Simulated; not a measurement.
# SmBAs2: a closer look at a trial structure

The task, for SmBAs2: compute bands, density of states and charges.

Method: DFT PBE, scalar-relativistic, plane waves, PAW; 4f electrons in the core of a trivalent norm-conserving potential.

1 further run of the same task is left out (set aside as unsound or not needed). Runs told in other sessions of the task aren't counted.

## (1) The system as given

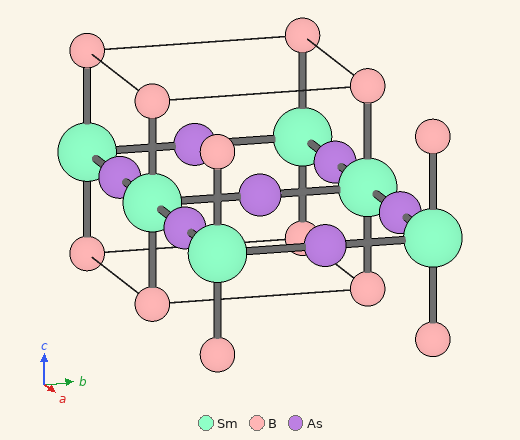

Start, viewed slightly off an axis; samarium green, boron pink, arsenic purple. 2×1×1 cells are drawn. Atoms on the faces are drawn again on the opposite ones.

Structure file:

```cif
data_structure
_symmetry_space_group_name_H-M 'P4/mmm'
_symmetry_Int_Tables_number 123
_cell_length_a 5.5574
_cell_length_b 5.5574
_cell_length_c 5.1551
_cell_angle_alpha 90.000
_cell_angle_beta 90.000
_cell_angle_gamma 90.000
_cell_volume 159.21
loop_
_atom_site_label
_atom_site_type_symbol
_atom_site_symmetry_multiplicity
_atom_site_Wyckoff_symbol
_atom_site_fract_x
_atom_site_fract_y
_atom_site_fract_z
_atom_site_occupancy
Sm1 Sm 1 b 0.00000 0.00000 0.50000 1
B1 B 1 a 0.00000 0.00000 0.00000 1
As1 As 2 e 0.00000 0.50000 0.50000 1
```

The cell was relaxed beforehand at this level, from a generated guess; it needn't be the stable form of this composition. At a tolerance of 0.05 Å it has space group P4/mmm (No. 123); it has 39.80 Å³/atom, an uncorrected energy of +1.36 eV/atom over the elements.

## (2) Bands, states and charges

The input, input.yaml:

```yaml
crystal:
  lattice:
    - [5.5573830275, 0.0, 0.0]
    - [0.0, 5.5573830275, 0.0]
    - [0.0, 0.0, 5.1551358926]
  atoms:
    - { symbol: Sm, position: [0.0, 0.0, 0.5] }
    - { symbol: B, position: [0.0, 0.0, 0.0] }
    - { symbol: As, position: [0.0, 0.5, 0.5] }
    - { symbol: As, position: [0.5, 0.0, 0.5] }
basis:
  ecutwfc: 690
kpoints:
  mp_grid: { grid: [8, 8, 10] }
  band_path:
    path:
      - [[0.0, 0.0, 0.0], [0.0, 0.5, 0.0], [0.5, 0.5, 0.0], [0.0, 0.0, 0.0], [0.0, 0.0, 0.5], [0.0, 0.5, 0.5], [0.5, 0.5, 0.5], [0.0, 0.0, 0.5]]
      - [[0.0, 0.5, 0.0], [0.0, 0.5, 0.5]]
      - [[0.5, 0.5, 0.0], [0.5, 0.5, 0.5]]
    npoints: 14
hamiltonian:
  xc: pbe
  pseudopotentials:
    kind: paw
    paw: { Sm: "pseudopotentials/pbe/nc/lanthanide_3plus/Sm.nc.paw" }
scf:
  occupations: { method: gaussian, width: 0.1 }
  n_extra_bands: 10
output:
  forces: true
  stress: true
  eigenvalues: true
  populations: true
  dos: { projected: true, de: 0.02, nscf_kmesh: { grid: [10, 10, 12] } }
  bader: true
```

Command:

```sh
$ dft run input.yaml --threads 1 --pin off --max-ram 2560MiB --backend cpu --events-out ev --progress --plain --runs-dir out
```

The log of the run:

```text
Error: output.bader: true with hamiltonian.pseudopotentials: <unaugmented record beside PAW files> — this reads the all-electron partial waves of every species, and a norm-conserving record has none; drop the request, or put every species on PAW files
```

Wall time 0.06 s (1 thread of Arm Neoverse V1, shared host); peak memory 0.069 GiB.

The input was turned down before any cycle.

## (3) Electronic structure at the relaxed geometry

input.yaml, as its differences from that of step 2:

```diff
@@ -14,8 +14,2 @@
   mp_grid: { grid: [8, 8, 10] }
-  band_path:
-    path:
-      - [[0.0, 0.0, 0.0], [0.0, 0.5, 0.0], [0.5, 0.5, 0.0], [0.0, 0.0, 0.0], [0.0, 0.0, 0.5], [0.0, 0.5, 0.5], [0.5, 0.5, 0.5], [0.0, 0.0, 0.5]]
-      - [[0.0, 0.5, 0.0], [0.0, 0.5, 0.5]]
-      - [[0.5, 0.5, 0.0], [0.5, 0.5, 0.5]]
-    npoints: 14
 hamiltonian:
@@ -34,2 +28,6 @@
   dos: { projected: true, de: 0.02, nscf_kmesh: { grid: [10, 10, 12] } }
-  bader: true
+  bader: false
+  write_density: true
+  write_potential: true
+  elf: true
+  volumetric_format: npy
```

Command:

```sh
$ dft run input.yaml --threads 1 --pin off --max-ram 2560MiB --backend cpu --events-out ev --progress --plain --runs-dir out
```

The log of the run:

```text
Warning: RAYON_NUM_THREADS=1 ignored (pool sized by the plan → 1); use --threads N
Sm: read from a norm-conserving record beside PAW files; such a site has no one-centre terms, and under a hybrid no exact exchange with its core (scaled_semilocal), whatever hamiltonian.pseudopotentials.frozen_core_exchange says
scf.n_extra_bands = 10 over 22 filled bands (N_el = 44.0): the run solves 32 bands
Engine: dft, aarch64-unknown-linux-gnu
Pseudopotentials: kind: paw
Pseudopotential: Sm, nc, valence charge 11, recommended cutoff 680.284656 eV (normal), <dir>
Pseudopotential: B, paw, valence charge 3, recommended cutoff 420 eV (normal), B.paw
Pseudopotential: As, paw, valence charge 15, recommended cutoff 420 eV (normal), As.paw
Functional definition: PBE
  parameter kappa = 0.804
  parameter beta = 0.06672455060314922
  exchange = pbe_x(kappa = kappa, mu = beta*pi^2/3)
  correlation = pbe_c(beta = beta)
Crystal: 4 atoms, lattice volume = 159.214 Å³
Basis set: ecut = 690 eV, 6515 PW (Γ), exchange–correlation on 96×96×90 points (8 copies of the dense FFT grid, shifted against one another)
Bands: 32, of which v1, the nominal top of the filled ones, is band 22 counted from 1 (21 counted from 0)
Symmetry: 16 space group operations
Space group: P4/mmm (ITA 123), of the structure as read, at distance tolerance 5.4e-5 Å
k-points: 90 of 640
Non-local potential: Sm, projectors of the file, l = 0: 2, l = 1: 2, l = 2: 2, l = 3: 1
Non-local potential: B, projectors of the file, l = 0: 2, l = 1: 2, l = 2: 1
Non-local potential: As, projectors of the file, l = 0: 2, l = 1: 2, l = 2: 3, l = 3: 1
PAW form: soft (Blöchl's): semilocal exchange-correlation on the pseudo side does not see the compensation charge
PAW one-centre angular grid: B, 110 points (default); XC on 64 Gauss nodes
PAW one-centre angular grid: As, 590 points (default); XC on 64 Gauss nodes
Initial density: superposition of atomic densities (chi_scale 0.1, normalization cell, long waves kept (reshape's long-wave potential 0.00 eV rms))
Initial wavefunctions: pseudopotential atomic-orbital guess
Functional: x = pbe(κ = 0.804, μ = 0.2195149727645171), c = pbe(β = 0.06672455060314922)
SCF iter   1: F=—  HF=-10956.689681 eV  |F-HF|=—  |Δ(HF+E_count)|=         —  Δρ=5.73e-2  dr2=1.80e1  ethr=3.10e-3  ⟨swp⟩=6.4  Hψ=12652  notcnv=0  defer=26
preconditioner: auto → LDOS  [metal: Δε(μ)=0.032 eV  Ē_g=7.107 eV  σ=0.100 eV  W_gap=0.18  n_scr=26 (ndim 8)  ℏωp=11.8 eV  f_vac=0.188  D(μ)=2.73/eV (n_scr^D=18)  β→1.0]
SCF iter   2: F=—  HF=-10954.111519 eV  |F-HF|=—  |Δ(HF+E_count)|=    2.58e0  Δρ=4.38e-2  dr2=8.29e0  ethr=3.10e-3  ⟨swp⟩=4.5  Hψ=7026  notcnv=0  defer=350
SCF iter   3: F=—  HF=-10953.023227 eV  |F-HF|=—  |Δ(HF+E_count)|=    1.09e0  Δρ=8.03e-3  dr2=2.80e-1  ethr=3.10e-3  ⟨swp⟩=3.3  Hψ=6250  notcnv=0  defer=313
SCF iter   4: F=—  HF=-10952.992069 eV  |F-HF|=—  |Δ(HF+E_count)|=   3.12e-2  Δρ=2.09e-3  dr2=7.85e-3  ethr=6.37e-4  ⟨swp⟩=2.3  Hψ=4468  notcnv=0  defer=295
SCF iter   5: F=—  HF=-10952.991920 eV  |F-HF|=—  |Δ(HF+E_count)|=   1.49e-4  Δρ=6.68e-4  dr2=8.19e-4  ethr=1.79e-5  ⟨swp⟩=2.9  Hψ=4908  notcnv=0  defer=295
SCF iter   6: F=—  HF=-10952.992022 eV  |F-HF|=—  |Δ(HF+E_count)|=   1.02e-4  Δρ=2.24e-4  dr2=1.15e-4  ethr=1.86e-6  ⟨swp⟩=2.0  Hψ=4382  notcnv=0  defer=295
SCF iter   7: F=—  HF=-10952.992018 eV  |F-HF|=—  |Δ(HF+E_count)|=   4.31e-6  Δρ=6.41e-5  dr2=9.61e-6  ethr=2.62e-7  ⟨swp⟩=2.0  Hψ=4476  notcnv=0  defer=295
SCF iter   8: F=—  HF=-10952.992055 eV  |F-HF|=—  |Δ(HF+E_count)|=   3.67e-5  Δρ=2.32e-5  dr2=9.62e-7  ethr=2.19e-8  ⟨swp⟩=2.0  Hψ=4503  notcnv=0  defer=295
SCF iter   9: F=-10952.992055 eV  HF=-10952.992055 eV  |F-HF|=6.23e-9  |Δ(HF+E_count)|=   2.62e-8  Δρ=3.84e-6  dr2=3.33e-8  ethr=2.27e-10  ⟨swp⟩=17.9  Hψ=23141  notcnv=0
SCF 1 converged in 9 iterations: F = -10952.992055 eV  dr2 = 3.33e-8
NSCF: frozen V_eff on 147 k-points
WARN: The input density's exchange-correlation potential varies sharply where the density is thin. Do not read a vacuum level from v_tot or v_xc, or from such a field of the output density. On a cell that repeats whose density bears no net charge and no dipole along the vacuum's axis use v_es (v_loc + v_h of the components); under efield.dipole_correction with no amplitude use v_es + v_field, which holds any external_charges[].barrier, or the levels of the report's work_function block, which leave it out; under a non-zero efield.amplitude the vacuum is tilted and has no level; on a cell that repeats and bears such a dipole with no correction it is tilted too, and efield.dipole_correction with no amplitude gives each side of its ramp a level where efield: is served; in a cell that repeats whose density bears a net charge (total_charge, or a fill off its count) it is curved and has none; of a slab under crystal.periodic whose density bears no net charge use v_es, which has a level on each side, short of where the two are joined; of another it falls or rises all the way out and has none; of a slab beside external_charges read slab_vacuum_level instead, which it has where they leave it neutral. The grid or the basis barely resolves most such structure, and the values can differ between equally converged runs; as a rule a tighter scf.convergence.dr2_threshold does not remove it. Where the density itself ripples (under the LDA too) a higher basis.ecutwfc lessens it. The files hold the spikes' plane waves up to the density's cutoff. Files: v_tot and the like, and their columns of v_z.tsv (output.write_potential); v_xc and the like, and their columns of v_comp_z.tsv (output.write_potential_components); where files of the output density stand in their place, no point of their own thin density is over the threshold below, and this is of outcome.potential() and, of a run that writes arrays (npy), the arrays of these names. Measured: with its Gaussian average of σ = 0.25 Å subtracted twice, the exchange-correlation potential is over 0.1 eV at 1 of the grid points where the equally averaged density (valence and model cores) is under 1e-3 e/Å³, and 1.66 eV at the most among them, at an averaged density of 1.0e-3 e/Å³. See output.write_potential in the manual, Limitations
SCF converged after 9 iterations
Free energy (F): -10952.992055 eV
Harris-Foulkes:  -10952.992055 eV  (|F-HF|=6.23e-9)
Internal energy: -10952.973826 eV  (E = F + TS)
E sigma→0 (E₀):  -10952.982940 eV
Entropy (-TS):   -0.018228 eV (-4.557 meV/atom)
Fermi energy:    2.437627 eV
--- Per-component energies (eV) ---
  E_band       = -842.523993
  E_kinetic    = 497.842803
  E_local      = -6085.709750  (includes V_loc(G=0)·N_el)
  E_nonlocal   = -1293.124017
  E_hartree    = 2973.502977
  E_xc         = -454.454524
  E_vxc        = -372.738639  (∫ρ·V_xc dr)
  E_paw        = -3747.038667  (= ΣΔE_a)
  E_vpaw       = 464.202016  (= ΣTr[D̂ρ^β])
  E_aug_tail   = -0.000006  (compensation charges beyond the density's cutoff)
  E_ewald      = -2843.992642
  E_smearing   = -0.018228  (= −TS)
  E_closure    = -0.000000  (closes the sum)
  Σ components = -10952.992055   (vs F -10952.992055, Δ=0.00e0)
--- Forces (eV/Å), atoms counted from 1 ---
  atom   1  Sm    -0.00000000    -0.00000000     0.00000000
  atom   2  B     -0.00000000     0.00000000     0.00000000
  atom   3  As     0.00000000     0.00000000     0.00000000
  atom   4  As    -0.00000000     0.00000000     0.00000000
  max |Σ_I F_I| component: 1.04e-30 eV/Å
--- Stress (GPa, compression-positive) ---
        0.000183       0.000000       0.000000
        0.000000       0.000183       0.000000
        0.000000       0.000000       0.001338
  P = ⅓ Tr σ = 0.0006 GPa (0.006 kbar)
--- Band table (eV; the first three rows and the last of 90) ---
  k-point 0: bands = ["-37.0457", "-32.5982", "-32.5979", "-32.5907", "-32.5907", "-32.5135", "-32.5111", "-32.4552", "-32.4552", "-32.4544", "-32.4502", "-16.6833", "-16.6833", "-16.6304", "-7.4048", "-6.8490", "-2.9330", "1.6122", "1.6122", "2.0145", "3.1007", "3.3625", "3.3625", "4.3799", "4.3799", "4.6793", "4.9360", "5.3236", "5.3236", "7.1830", "7.5262", "8.2058"]
  k-point 1: bands = ["-37.0457", "-32.5982", "-32.5979", "-32.5907", "-32.5907", "-32.5135", "-32.5111", "-32.4552", "-32.4552", "-32.4544", "-32.4502", "-16.6831", "-16.6831", "-16.6325", "-7.3994", "-6.8466", "-2.8698", "1.6277", "1.6277", "1.9547", "3.0502", "3.3332", "3.3332", "4.0923", "4.0923", "4.3702", "4.9433", "5.7296", "5.7296", "7.3022", "7.5303", "8.2921"]
  k-point 2: bands = ["-37.0456", "-32.5982", "-32.5979", "-32.5907", "-32.5907", "-32.5135", "-32.5111", "-32.4552", "-32.4552", "-32.4544", "-32.4502", "-16.6826", "-16.6826", "-16.6379", "-7.3855", "-6.8403", "-2.6913", "1.6736", "1.6736", "1.8035", "2.9245", "3.1926", "3.1926", "3.6716", "3.7577", "3.7577", "4.9627", "6.4538", "6.4538", "7.5397", "7.6109", "8.4308"]
  k-point 89: bands = ["-37.0420", "-32.5983", "-32.5983", "-32.5909", "-32.5906", "-32.5123", "-32.5123", "-32.4558", "-32.4558", "-32.4555", "-32.4550", "-16.7176", "-16.7176", "-16.6483", "-6.4964", "-6.4964", "-1.8988", "-0.1020", "0.5186", "0.8305", "0.8991", "0.8991", "1.4918", "4.0469", "4.7189", "4.7189", "7.4051", "8.0192", "8.6060", "8.6060", "9.9729", "9.9729"]
--- Löwdin populations: 4 sites ---
  site symbol       q [e]
     0     Sm     10.8684
     1      B      3.0662
     2     As     15.0067
     3     As     15.0067
  spilling = 0.001179 (of n_electrons = 44.000000)
```

Wall time 1.9 min (1 thread of Arm Neoverse V1, shared host); peak memory 1.2 GiB.

Site by site:

```tsv
atom	Löwdin electrons
Sm1	10.87
B2	3.07
As3	15.01
As4	15.01
```

Counts of states by energy window (eV from the Fermi level), total and by projection:

```
from  to  total  Sm 5d  B 2s  B 2p  As 4p
  -8  -7   0.00   0.00  0.00  0.00   0.00
  -7  -6   0.00   0.00  0.00  0.00   0.00
  -6  -5   1.02   0.20  0.66  0.00   0.02
  -5  -4   0.98   0.06  0.81  0.00   0.04
  -4  -3   0.00   0.00  0.00  0.00   0.00
  -3  -2   0.55   0.10  0.01  0.02   0.36
  -2  -1   4.06   0.94  0.01  0.44   2.51
  -1   0   5.42   0.92  0.04  0.91   3.42
   0   1   3.39   0.36  0.05  0.72   2.18
   1   2   4.14   0.24  0.03  2.37   1.41
   2   3   0.58   0.13  0.00  0.24   0.19
   3   4   1.19   0.89  0.00  0.08   0.14
   4   5   2.61   1.69  0.00  0.21   0.45
```

The solved bands begin to run out at 5.8 eV, so nothing above is shown.

Below -8 eV lie 32 or so more states.

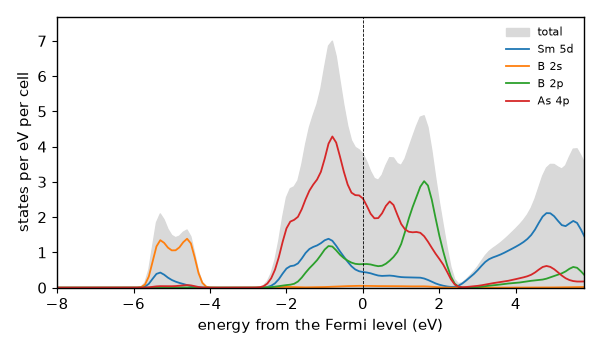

Total and projected density of states, smoothed over about 0.40 eV.

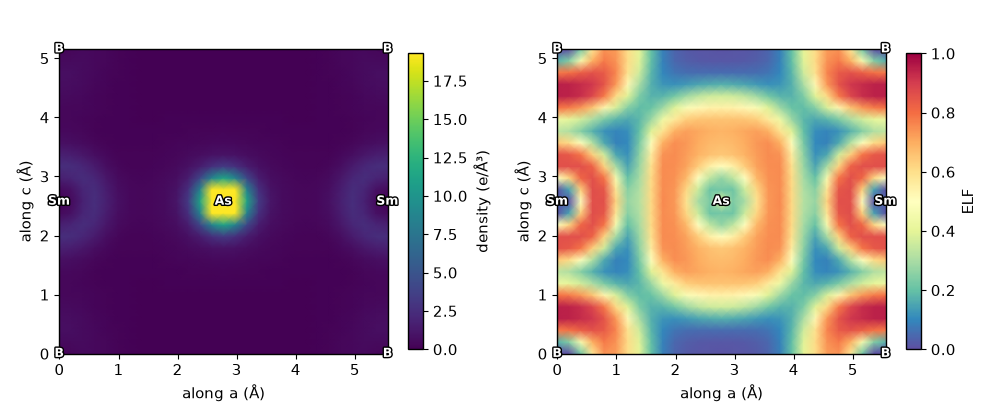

Density (left) and ELF (right) in a lattice plane of the grid's cell (edges 5.56 and 5.16 Å, at 0.000 of the third edge), which holds Sm and B and As. Only atoms in the plane are labelled; the density scale stops at 19.28 e/Å³. Both are smooth fields of the valence electrons: close to the nuclei they are not physical.

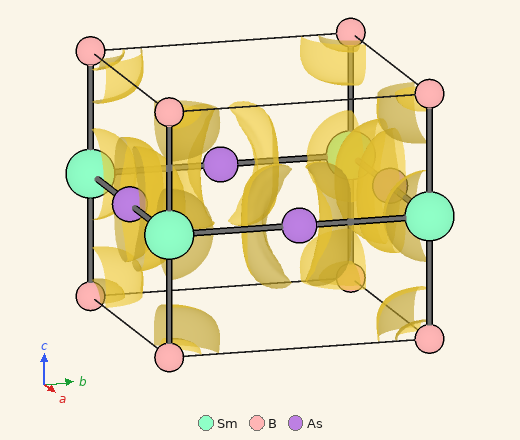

Surface of ELF = 0.69, drawn in one cell.

Maxima of ELF outside the ion cores: 0.95 in the shell around B, 0.8 Å from B; 0.75 on the As–Sm line, 1.0 Å from As; 0.75 beside As, off the lines to its neighbours, 1.1 Å from As.

[end of part 1 of 2]
